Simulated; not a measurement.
# Hg2S: one candidate structure, part 3 of 4

Aim: relax Hg2S from this start, anti-beta-cristobalite type (Fd-3m, No. 227), and see where it ends.

DFT PBE, scalar-relativistic, plane waves, PAW. The steps go on from the part before.

## (4) The relaxation (candidate A)

input.yaml

```yaml
crystal:
  lattice:
    - [0.0, 6.1510932219, 6.1510932219]
    - [6.1510932219, 0.0, 6.1510932219]
    - [6.1510932219, 6.1510932219, 0.0]
  atoms:
    - { symbol: Hg, position: [0.125, 0.125, 0.125] }
    - { symbol: Hg, position: [0.625, 0.125, 0.125] }
    - { symbol: Hg, position: [0.125, 0.125, 0.625] }
    - { symbol: Hg, position: [0.125, 0.625, 0.125] }
    - { symbol: S, position: [0.0, 0.0, 0.0] }
    - { symbol: S, position: [0.25, 0.25, 0.25] }
basis:
  ecutwfc: 420
kpoints:
  mp_grid: { grid: [6, 6, 6] }
hamiltonian:
  xc: pbe
scf:
  occupations: { method: gaussian, width: 0.1 }
output:
  forces: true
  stress: true
  eigenvalues: true
relax:
  adjacent_minimum: "off"
  f_tol: 0.01
  max_steps: 80
  cell: { stress_tol: 0.05 }
```

Launch:

```console
$ dft run input.yaml --threads 1 --pin off --max-ram 2560MiB --backend cpu --events-out ev --progress --plain --runs-dir out
```

What it wrote:

```text
Warning: RAYON_NUM_THREADS=1 ignored (pool sized by the plan → 1); use --threads N
Engine: dft, aarch64-unknown-linux-gnu
Pseudopotentials: kind: paw
Pseudopotential: Hg, paw, valence charge 20, recommended cutoff 420 eV (normal), Hg.paw
Pseudopotential: S, paw, valence charge 6, recommended cutoff 420 eV (normal), S.paw
Functional definition: PBE
  parameter kappa = 0.804
  parameter beta = 0.06672455060314922
  exchange = pbe_x(kappa = kappa, mu = beta*pi^2/3)
  correlation = pbe_c(beta = beta)
Crystal: 6 atoms, lattice volume = 465.465 Å³
Basis set: ecut = 420 eV, 9185 PW (Γ), exchange–correlation on 120×120×120 points (8 copies of the dense FFT grid, shifted against one another)
Bands: 56, of which v1, the nominal top of the filled ones, is band 46 counted from 1 (45 counted from 0)
Symmetry: 48 space group operations
Space group: Fd-3m (ITA 227), of the structure as read, at distance tolerance 7.7e-5 Å
k-points: 16 of 216
Non-local potential: Hg, projectors of the file, l = 0: 3, l = 1: 2, l = 2: 2, l = 3: 1
Non-local potential: S, projectors of the file, l = 0: 2, l = 1: 2, l = 2: 2
PAW form: soft (Blöchl's): semilocal exchange-correlation on the pseudo side does not see the compensation charge
PAW one-centre angular grid: Hg, 590 points (default); XC on 64 Gauss nodes
PAW one-centre angular grid: S, 110 points (default); XC on 64 Gauss nodes
Initial density: superposition of atomic densities (neutral atoms: chi_scale 0, normalization atom), corrected by the library's trained network
Initial wavefunctions: pseudopotential atomic-orbital guess
Functional: x = pbe(κ = 0.804, μ = 0.2195149727645171), c = pbe(β = 0.06672455060314922)
SCF iter   1: F=—  HF=-57055.888572 eV  |F-HF|=—  |Δ(HF+E_count)|=         —  Δρ=3.03e-3  dr2=4.91e-2  ethr=1.77e-3  ⟨swp⟩=7.6  Hψ=3783  notcnv=0
preconditioner: auto → LDOS  [metal: Δε(μ)=0.082 eV  Ē_g=8.698 eV  σ=0.100 eV  W_gap=0.44  n_scr=64 (ndim 8)  ℏωp=13.3 eV  f_vac=0.577  D(μ)=4.42/eV (n_scr^D=14)  β→1.0]
SCF iter   2: F=—  HF=-57055.885542 eV  |F-HF|=—  |Δ(HF+E_count)|=   3.03e-3  Δρ=1.27e-3  dr2=1.00e-2  ethr=5.33e-5  ⟨swp⟩=2.7  Hψ=1720  notcnv=0  defer=14
SCF iter   3: F=—  HF=-57055.884405 eV  |F-HF|=—  |Δ(HF+E_count)|=   1.14e-3  Δρ=1.03e-3  dr2=4.16e-3  ethr=1.09e-5  ⟨swp⟩=2.0  Hψ=1532  notcnv=0  defer=14
SCF iter   4: F=—  HF=-57055.883038 eV  |F-HF|=—  |Δ(HF+E_count)|=   1.37e-3  Δρ=2.29e-4  dr2=4.96e-4  ethr=4.52e-6  ⟨swp⟩=2.0  Hψ=1531  notcnv=0  defer=14
SCF iter   5: F=—  HF=-57055.882906 eV  |F-HF|=—  |Δ(HF+E_count)|=   1.32e-4  Δρ=4.60e-5  dr2=1.69e-5  ethr=5.39e-7  ⟨swp⟩=2.6  Hψ=1385  notcnv=0  defer=14
SCF iter   6: F=—  HF=-57055.883176 eV  |F-HF|=—  |Δ(HF+E_count)|=   2.70e-4  Δρ=5.61e-6  dr2=1.76e-7  ethr=1.84e-8  ⟨swp⟩=2.0  Hψ=1340  notcnv=0  defer=14
SCF iter   7: F=-57055.883176 eV  HF=-57055.883176 eV  |F-HF|=6.69e-10  |Δ(HF+E_count)|=   5.71e-8  Δρ=8.33e-7  dr2=1.96e-9  ethr=1.09e-10  ⟨swp⟩=11.1  Hψ=3805  notcnv=0
SCF 1 converged in 7 iterations: F = -57055.883176 eV  dr2 = 1.96e-9
relax step   1: F+E_penalty+E_count = -57055.88317572 eV  Δ(F+E_penalty+E_count) = +0.000e0 eV  max|allowed force component| = 7.710e-18 eV/Å  Δτ_max = 0.0000 Å  P = +0.353 GPa  Ω = 465.465 Å³  (7 SCF iters, dr2 threshold 1.00e-7 eV, accepted)
Crystal: 6 atoms, lattice volume = 476.784 Å³
Basis set: ecut = 420 eV, 9377 PW (Γ), exchange–correlation on 120×120×120 points (8 copies of the dense FFT grid, shifted against one another)
Initial density: handed on by an earlier stage of this run
Initial wavefunctions: those handed on with the density
iter 1 solved again at ethr=4.73e-7 eV; its pass at ethr=3.10e-3 eV (dr2=4.35e-4 eV) is discarded
SCF iter   1: F=—  HF=-57055.898848 eV  |F-HF|=—  |Δ(HF+E_count)|=         —  Δρ=3.26e-4  dr2=6.86e-4  ethr=4.73e-7  ⟨swp⟩=3.0  Hψ=4314  notcnv=0
preconditioner: auto → LDOS  [metal: Δε(μ)=0.093 eV  Ē_g=8.686 eV  σ=0.100 eV  W_gap=0.49  n_scr=64 (ndim 8)  ℏωp=13.2 eV  f_vac=0.575  D(μ)=4.39/eV (n_scr^D=14)  β→1.0]
SCF iter   2: F=—  HF=-57055.898724 eV  |F-HF|=—  |Δ(HF+E_count)|=   1.24e-4  Δρ=1.86e-4  dr2=1.47e-4  ethr=4.73e-7  ⟨swp⟩=2.2  Hψ=1567  notcnv=0
SCF iter   3: F=—  HF=-57055.898935 eV  |F-HF|=—  |Δ(HF+E_count)|=   2.11e-4  Δρ=9.25e-5  dr2=5.60e-5  ethr=1.59e-7  ⟨swp⟩=2.0  Hψ=1565  notcnv=0
SCF iter   4: F=—  HF=-57055.898922 eV  |F-HF|=—  |Δ(HF+E_count)|=   1.34e-5  Δρ=3.99e-5  dr2=1.26e-5  ethr=6.09e-8  ⟨swp⟩=2.3  Hψ=1352  notcnv=0
SCF iter   5: F=—  HF=-57055.898918 eV  |F-HF|=—  |Δ(HF+E_count)|=   3.49e-6  Δρ=8.48e-6  dr2=5.62e-7  ethr=1.37e-8  ⟨swp⟩=2.2  Hψ=1376  notcnv=0
SCF iter   6: F=-57055.898918 eV  HF=-57055.898918 eV  |F-HF|=5.24e-9  |Δ(HF+E_count)|=   1.60e-7  Δρ=9.03e-7  dr2=6.48e-9  ethr=3.39e-10  ⟨swp⟩=5.6  Hψ=3336  notcnv=0
SCF 2 converged in 6 iterations: F = -57055.898918 eV  dr2 = 6.48e-9
relax step   2: F+E_penalty+E_count = -57055.89891797 eV  Δ(F+E_penalty+E_count) = -1.574e-2 eV  max|allowed force component| = 2.274e-17 eV/Å  Δτ_max = 0.0000 Å  P = +0.120 GPa  Ω = 476.784 Å³  energy of the carried Pulay correction = -8.061e-4 eV  (6 SCF iters, dr2 threshold 3.12e-7 eV, accepted)
Crystal: 6 atoms, lattice volume = 482.838 Å³
Basis set: ecut = 420 eV, 9409 PW (Γ), exchange–correlation on 120×120×120 points (8 copies of the dense FFT grid, shifted against one another)
iter 1 solved again at ethr=1.37e-7 eV; its pass at ethr=3.10e-3 eV (dr2=1.26e-4 eV) is discarded
SCF iter   1: F=—  HF=-57055.900670 eV  |F-HF|=—  |Δ(HF+E_count)|=         —  Δρ=1.67e-4  dr2=1.84e-4  ethr=1.37e-7  ⟨swp⟩=3.0  Hψ=4165  notcnv=0
preconditioner: auto → LDOS  [insulator: Δε(μ)=0.102 eV  Ē_g=8.660 eV  σ=0.100 eV  W_gap=0.53  n_scr=64 (ndim 8)  ℏωp=13.1 eV  f_vac=0.577  D(μ)=4.37/eV (n_scr^D=14)  ε∞_Penn≈3.3  β→1.0]
SCF iter   2: F=—  HF=-57055.900653 eV  |F-HF|=—  |Δ(HF+E_count)|=   1.72e-5  Δρ=9.38e-5  dr2=3.89e-5  ethr=1.37e-7  ⟨swp⟩=3.6  Hψ=1791  notcnv=0
SCF iter   3: F=—  HF=-57055.900585 eV  |F-HF|=—  |Δ(HF+E_count)|=   6.80e-5  Δρ=4.87e-5  dr2=1.55e-5  ethr=4.23e-8  ⟨swp⟩=2.0  Hψ=1565  notcnv=0
SCF iter   4: F=—  HF=-57055.900877 eV  |F-HF|=—  |Δ(HF+E_count)|=   2.92e-4  Δρ=1.79e-5  dr2=2.70e-6  ethr=1.68e-8  ⟨swp⟩=3.0  Hψ=1426  notcnv=0
SCF iter   5: F=—  HF=-57055.900876 eV  |F-HF|=—  |Δ(HF+E_count)|=   7.51e-7  Δρ=3.26e-6  dr2=8.70e-8  ethr=2.93e-9  ⟨swp⟩=2.2  Hψ=1381  notcnv=0
SCF iter   6: F=-57055.900876 eV  HF=-57055.900876 eV  |F-HF|=4.66e-10  |Δ(HF+E_count)|=   2.43e-8  Δρ=2.95e-7  dr2=7.22e-10  ethr=3.92e-11  ⟨swp⟩=5.1  Hψ=3167  notcnv=0
SCF 3 converged in 6 iterations: F = -57055.900876 eV  dr2 = 7.22e-10
relax step   3: F+E_penalty+E_count = -57055.90087572 eV  Δ(F+E_penalty+E_count) = -1.958e-3 eV  max|allowed force component| = 2.168e-17 eV/Å  Δτ_max = 0.0000 Å  P = +0.007 GPa  Ω = 482.838 Å³  energy of the carried Pulay correction = -1.229e-3 eV  (6 SCF iters, dr2 threshold 3.61e-8 eV, accepted)
Initial wavefunctions: pseudopotential atomic-orbital guess (no wavefunctions were taken with the density)
iter 1 solved again at ethr=3.07e-7 eV; its pass at ethr=3.10e-3 eV (dr2=2.83e-4 eV) is discarded
SCF iter   1: F=—  HF=-57055.892323 eV  |F-HF|=—  |Δ(HF+E_count)|=         —  Δρ=1.68e-4  dr2=8.09e-6  ethr=3.07e-7  ⟨swp⟩=3.0  Hψ=5743  notcnv=0
preconditioner: auto → LDOS  [insulator: Δε(μ)=0.102 eV  Ē_g=8.648 eV  σ=0.100 eV  W_gap=0.53  n_scr=64 (ndim 8)  ℏωp=13.1 eV  f_vac=0.577  D(μ)=4.36/eV (n_scr^D=14)  ε∞_Penn≈3.3  β→1.0]
SCF iter   2: F=—  HF=-57055.902028 eV  |F-HF|=—  |Δ(HF+E_count)|=   9.71e-3  Δρ=1.81e-5  dr2=4.15e-6  ethr=8.80e-9  ⟨swp⟩=3.6  Hψ=1988  notcnv=0
SCF iter   3: F=—  HF=-57055.902006 eV  |F-HF|=—  |Δ(HF+E_count)|=   2.29e-5  Δρ=1.01e-5  dr2=5.12e-7  ethr=4.51e-9  ⟨swp⟩=2.2  Hψ=1317  notcnv=0
SCF iter   4: F=—  HF=-57055.902027 eV  |F-HF|=—  |Δ(HF+E_count)|=   2.09e-5  Δρ=5.79e-6  dr2=1.55e-7  ethr=5.57e-10  ⟨swp⟩=2.8  Hψ=1630  notcnv=0
SCF iter   5: F=—  HF=-57055.902027 eV  |F-HF|=—  |Δ(HF+E_count)|=   1.92e-8  Δρ=3.83e-7  dr2=8.58e-10  ethr=1.69e-10  ⟨swp⟩=3.0  Hψ=1924  notcnv=0
SCF iter   6: F=—  HF=-57055.902027 eV  |F-HF|=—  |Δ(HF+E_count)|=   1.63e-8  Δρ=6.70e-8  dr2=7.19e-11  ethr=1.00e-12  ⟨swp⟩=2.6  Hψ=1380  notcnv=0
SCF iter   7: F=-57055.902027 eV  HF=-57055.902027 eV  |F-HF|=3.64e-11  |Δ(HF+E_count)|=  1.46e-11  Δρ=2.81e-8  dr2=6.39e-12  ethr=1.00e-12  ⟨swp⟩=6.1  Hψ=3343  notcnv=0
SCF 4 converged in 7 iterations: F = -57055.902027 eV  dr2 = 6.39e-12
relax step   4: F+E_penalty+E_count = -57055.90202661 eV  Δ(F+E_penalty+E_count) = -1.151e-3 eV  max|allowed force component| = 2.091e-17 eV/Å  Δτ_max = 0.0000 Å  P = +0.005 GPa  Ω = 482.838 Å³  stress off target by 5.15e-3 GPa  SCF on the basis re-selected at this cell (its energy is not comparable with the rows above)  (7 SCF iters)
basis re-selected at this cell: Δ(F+E_penalty+E_count) = -1.151e-3 eV, ΔP = -0.002 GPa vs the last step (what re-selecting the basis moved, of the pressure what is left beyond the Pulay correction that the steps carried, after the strain that the cell walked since its last selection, with what the two solves' SCF thresholds leave and, on support functions, any second-order correction that the steps lacked; it is no measure of the basis error at this ecutwfc). This SCF's stress stands 5.15e-3 GPa from its target on what of the cell is left free (relax.cell.stress_tol is 5.00e-2 GPa) and its largest allowed force component is 2.09e-17 eV/Å (relax.f_tol is 1.00e-2 eV/Å): within both
SCF converged after 7 iterations
Free energy (F): -57055.902027 eV
Harris-Foulkes:  -57055.902027 eV  (|F-HF|=3.64e-11)
Internal energy: -57055.880197 eV  (E = F + TS)
E sigma→0 (E₀):  -57055.891112 eV
Entropy (-TS):   -0.021829 eV (-3.638 meV/atom)
Fermi energy:    1.089743 eV
--- Per-component energies (eV) ---
  E_band       = -2731.743476
  E_kinetic    = 2623.452074
  E_local      = -22047.602534  (includes V_loc(G=0)·N_el)
  E_nonlocal   = 351.058894
  E_hartree    = 9670.713325
  E_xc         = -1069.722574
  E_vxc        = -1214.738558  (∫ρ·V_xc dr)
  E_paw        = -40982.421081  (= ΣΔE_a)
  E_vpaw       = -1785.343875  (= ΣTr[D̂ρ^β])
  E_aug_tail   = 0.003728  (compensation charges beyond the density's cutoff)
  E_ewald      = -5601.362030
  E_smearing   = -0.021829  (= −TS)
  E_closure    = 0.000000  (closes the sum)
  Σ components = -57055.902027   (vs F -57055.902027, Δ=0.00e0)
--- Forces (eV/Å), atoms counted from 1 ---
  atom   1  Hg     0.00000000     0.00000000    -0.00000000
  atom   2  Hg     0.00000000     0.00000000    -0.00000000
  atom   3  Hg     0.00000000    -0.00000000     0.00000000
  atom   4  Hg     0.00000000    -0.00000000     0.00000000
  atom   5  S      0.00000000     0.00000000     0.00000000
  atom   6  S     -0.00000000    -0.00000000    -0.00000000
  max |Σ_I F_I| component: 4.63e-18 eV/Å
--- Stress (GPa, compression-positive) ---
        0.005147       0.000000       0.000000
        0.000000       0.005147       0.000000
        0.000000       0.000000       0.005147
  P = ⅓ Tr σ = 0.0051 GPa (0.051 kbar)
--- Band table (eV; the first three rows and the last of 16) ---
  k-point 0: bands = ["-113.9471", "-113.9471", "-113.9471", "-113.9471", "-62.4010", "-62.4008", "-62.4008", "-62.4008", "-62.3998", "-62.3998", "-62.3998", "-62.3998", "-62.3998", "-62.3997", "-62.3997", "-62.3997", "-12.4852", "-12.0628", "-6.5408", "-6.5408", "-6.5408", "-5.9028", "-5.9028", "-5.8668", "-5.8668", "-5.8668", "-5.7966", "-5.7966", "-5.7966", "-5.7649", "-5.7649", "-5.7649", "-5.7616", "-5.7616", "-5.7147", "-5.7147", "-5.7147", "-5.4005", "-3.5550", "-3.5550", "-3.5550", "-2.6450", "-2.6450", "-2.6450", "-1.7666", "1.4878", "1.4878", "1.4878", "2.8022", "2.8022", "3.2945", "3.2945", "3.2945", "4.4368", "5.0590", "5.6590"]
  k-point 1: bands = ["-113.9471", "-113.9471", "-113.9471", "-113.9471", "-62.4010", "-62.4008", "-62.4008", "-62.4008", "-62.3998", "-62.3998", "-62.3998", "-62.3998", "-62.3998", "-62.3997", "-62.3997", "-62.3997", "-12.4667", "-12.0865", "-6.5308", "-6.5308", "-6.4768", "-5.9005", "-5.9005", "-5.8803", "-5.8678", "-5.8678", "-5.7967", "-5.7948", "-5.7948", "-5.7699", "-5.7699", "-5.7650", "-5.7625", "-5.7625", "-5.7286", "-5.7286", "-5.7148", "-5.4371", "-3.5885", "-3.5758", "-3.5758", "-2.8061", "-2.6006", "-2.6006", "-1.4648", "1.2840", "1.4448", "1.4448", "2.8393", "2.8393", "3.1382", "3.3408", "3.3408", "4.7378", "5.2100", "5.3263"]
  k-point 2: bands = ["-113.9471", "-113.9471", "-113.9471", "-113.9471", "-62.4009", "-62.4008", "-62.4008", "-62.4008", "-62.3998", "-62.3998", "-62.3998", "-62.3998", "-62.3998", "-62.3997", "-62.3997", "-62.3997", "-12.4208", "-12.1425", "-6.5096", "-6.5096", "-6.3085", "-5.9390", "-5.8936", "-5.8936", "-5.8720", "-5.8720", "-5.7971", "-5.7954", "-5.7954", "-5.7811", "-5.7811", "-5.7650", "-5.7631", "-5.7631", "-5.7527", "-5.7527", "-5.7148", "-5.5208", "-3.6621", "-3.6125", "-3.6125", "-2.9861", "-2.5161", "-2.5161", "-0.9126", "0.8178", "1.3647", "1.3647", "2.8731", "2.8731", "2.9305", "3.5355", "3.5355", "4.7476", "4.7476", "5.0964"]
  k-point 15: bands = ["-113.9471", "-113.9471", "-113.9471", "-113.9471", "-62.4009", "-62.4009", "-62.4008", "-62.4008", "-62.3998", "-62.3998", "-62.3998", "-62.3998", "-62.3997", "-62.3997", "-62.3997", "-62.3997", "-12.2875", "-12.2875", "-6.4559", "-6.4559", "-6.0325", "-6.0325", "-5.9634", "-5.9634", "-5.8219", "-5.8219", "-5.8015", "-5.8015", "-5.7847", "-5.7847", "-5.7760", "-5.7760", "-5.7684", "-5.7684", "-5.7627", "-5.7627", "-5.7238", "-5.7238", "-3.7105", "-3.7105", "-3.4392", "-3.4392", "-2.3108", "-2.3108", "0.0222", "0.0222", "1.1661", "1.1661", "2.8025", "2.8025", "3.3813", "3.3813", "4.0127", "4.0127", "4.6987", "4.6987"]
--- Relaxed structure (3 steps of the walk, 3 accepted, 1 SCFs on fresh bases) ---
  F+E_penalty+E_count = -57055.90202661 eV   max|allowed force component| = 2.091e-17 eV/Å   (the final SCF, on the basis selected at the relaxed cell)
  cell:  # Å, volume = 482.8379 Å³
    - [1.0190744065791175e-34, 6.226688248381339, 6.226688248381339]
    - [6.226688248381339, 5.286448484129174e-34, 6.226688248381339]
    - [6.226688248381339, 6.226688248381339, 2.22922526439182e-34]
  atoms:
    - { symbol: Hg, position: [0.125, 0.125, 0.125] }
    - { symbol: Hg, position: [0.625, 0.125, 0.125] }
    - { symbol: Hg, position: [0.125, 0.125, 0.625] }
    - { symbol: Hg, position: [0.125, 0.625, 0.125] }
    - { symbol: S, position: [4.911270449721402e-35, -1.4948526548681634e-35, -5.626081810140179e-35] }
    - { symbol: S, position: [0.25, 0.25, 0.25] }
```

It took 86 s on 1 thread of Arm Neoverse V2, shared host; peak memory 0.75 GiB.

Step by step:

```csv
step,energy from step 1 (eV/cell),largest force component (eV/Å),pressure (GPa),volume (Å³)
1,0.0000,0.0000,0.35,465.46
2,-0.0157,0.0000,0.12,476.78
3,-0.0177,0.0000,0.01,482.84
4,-0.0189,0.0000,0.01,482.84
```

Step 1 is the start. Step 4 repeats the geometry before it on a plane-wave basis chosen anew for that cell, so its energy need not be comparable with the rows above.

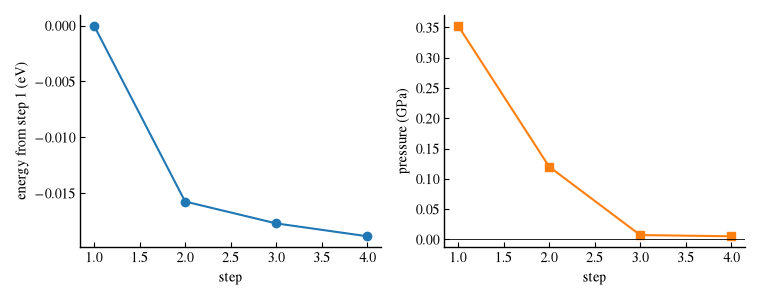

Energy and pressure along the relaxation.

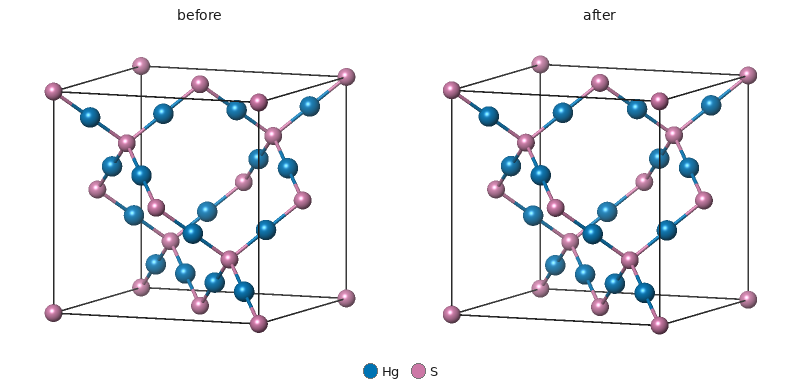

The structure before (left) and after (right) the relaxation, drawn at the same scale. The change is too small to see at this scale.

Lengths and angles in the start's conventional setting:

|  | before | after | change |
| --- | --- | --- | --- |
| a (Å) | 12.302 | 12.453 | +1.2 % |
| b (Å) | 12.302 | 12.453 | +1.2 % |
| c (Å) | 12.302 | 12.453 | +1.2 % |
| volume (Å³/atom) | 77.58 | 80.47 | +3.7 % |
| shortest distance (Å) | 2.664 | 2.696 | +1.2 % |
| space group (0.01 Å) | Fd-3m | Fd-3m | same |

The run keeps the 48 symmetry operations of the start, so it could not have lowered the symmetry.

## (5) Stability test: the unmoved cell on a coarse mesh (candidate A)

input.yaml

```yaml
crystal:
  lattice:
    - [0.0, 6.2266882484, 6.2266882484]
    - [6.2266882484, 0.0, 6.2266882484]
    - [6.2266882484, 6.2266882484, 0.0]
  atoms:
    - { symbol: Hg, position: [0.125, 0.125, 0.125] }
    - { symbol: Hg, position: [0.625, 0.125, 0.125] }
    - { symbol: Hg, position: [0.125, 0.125, 0.625] }
    - { symbol: Hg, position: [0.125, 0.625, 0.125] }
    - { symbol: S, position: [0.0, 0.0, 1.0] }
    - { symbol: S, position: [0.25, 0.25, 0.25] }
basis:
  ecutwfc: 420
kpoints:
  mp_grid: { grid: [4, 4, 4] }
hamiltonian:
  xc: pbe
scf:
  occupations: { method: gaussian, width: 0.1 }
output:
  forces: true
  stress: true
  eigenvalues: true
```

Launch:

```console
$ dft run input.yaml --threads 1 --pin off --max-ram 2560MiB --backend cpu --events-out ev --progress --plain --runs-dir out
```

What it wrote (excerpt; [...] marks lines left out):

```text
Warning: RAYON_NUM_THREADS=1 ignored (pool sized by the plan → 1); use --threads N
[...]
[... 4 set-up lines as earlier in the session ...]
[...]
Crystal: 6 atoms, lattice volume = 482.838 Å³
[...]
  atom   3  Hg     0.00000000    -0.00000000    -0.00000000
  atom   4  Hg     0.00000000    -0.00000000    -0.00000000
  atom   5  S      0.00000000    -0.00000000    -0.00000000
  atom   6  S      0.00000000     0.00000000    -0.00000000
[...]
--- Stress (GPa, compression-positive) ---
        0.017874       0.000000       0.000000
       -0.000000       0.017874       0.000000
       -0.000000       0.000000       0.017874
  P = ⅓ Tr σ = 0.0179 GPa (0.179 kbar)
--- Band table (eV; the first three rows and the last of 8) ---
[...]
```

It took 10 s on 1 thread of Arm Neoverse V2, shared host; peak memory 0.65 GiB.

(Part 3 of 4 ends here.)
